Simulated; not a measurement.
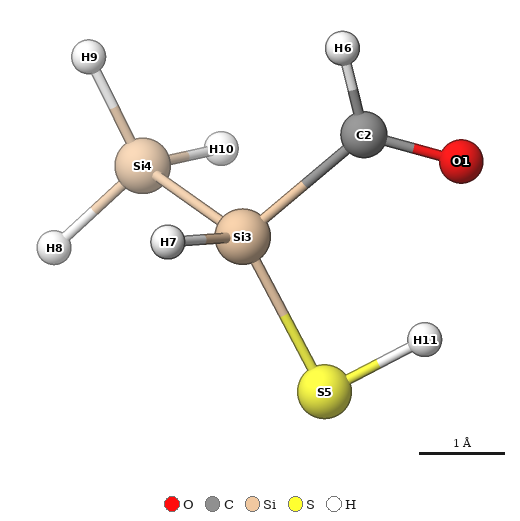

**Figure 1.** The input geometry (ball-and-stick view, seen at a tilt; atoms are numbered from 1 in the order of the input). Bond lengths as drawn: C–H 1.11 Å, C–O 1.20 Å, C–Si 1.93 Å, H–S 1.35 Å, H–Si 1.49 Å, Si–Si 2.34 Å and S–Si 2.13 Å.

**CH$_{6}$OSSi$_{2}$: molecular dynamics**

System: CH$_{6}$OSSi$_{2}$, SMILES O=C[SiH]([SiH3])S.
Method: RKS PBE, rpa/def2-SVP.

The geometry comes from this level: PBE0-D4/def2-TZVP.

### Input
```yaml
crystal:
  periodic: [false, false, false]
  atoms:
    - {symbol: O, position_ang: [-1.928662, 0.917608, -1.513196]}
    - {symbol: C, position_ang: [-0.789223, 1.094518, -1.164727]}
    - {symbol: Si, position_ang: [0.343993, -0.361135, -0.586707]}
    - {symbol: Si, position_ang: [0.885047, -0.073364, 1.674648]}
    - {symbol: S, position_ang: [-0.817097, -2.105965, -0.942558]}
    - {symbol: H, position_ang: [-0.373233, 2.128229, -1.162133]}
    - {symbol: H, position_ang: [1.581375, -0.300072, -1.414754]}
    - {symbol: H, position_ang: [1.685678, -1.235601, 2.141051]}
    - {symbol: H, position_ang: [1.681792, 1.170393, 1.859982]}
    - {symbol: H, position_ang: [-0.365961, 0.019375, 2.470421]}
    - {symbol: H, position_ang: [-1.838311, -1.311083, -1.341527]}
basis:
  gaussian: {orbitals: def2-SVP}
hamiltonian: {xc: {name: PBE}}
correlation: {method: rpa}
md: {timestep: 0.5 fs, n_steps: 20, ensemble: nvt_langevin, temperature: 300, initial_velocities: maxwell_boltzmann, friction: 0.01, seed: 647}
```

Run on 4 threads of Intel Xeon, 15 GiB of memory available, shared host.

Launched with:
```bash
dft run in.yaml --threads 4 --pin off --events-out ev --progress --plain --max-ram 10444MiB
```

### Log
```
Error: forces are implemented only for Hartree–Fock and Kohn–Sham states of molecules, for MP2, coupled cluster and FCI on these and for active spaces without a correction or with SC-NEVPT2: ask for no forces
```

### Outcome

- outcome: refused by the program

### What went wrong

The program refused the input: “forces are implemented only for Hartree–Fock and Kohn–Sham states of molecules, for MP2, coupled cluster and FCI on these and for active spaces without a correction or with SC-NEVPT2: ask for no forces”

Timing: the run behind this (11 atoms in its input) lasted 0.05 s of wall time on 4 threads of Intel Xeon Platinum 8488C. The machine was shared with other jobs. The program was a development build.
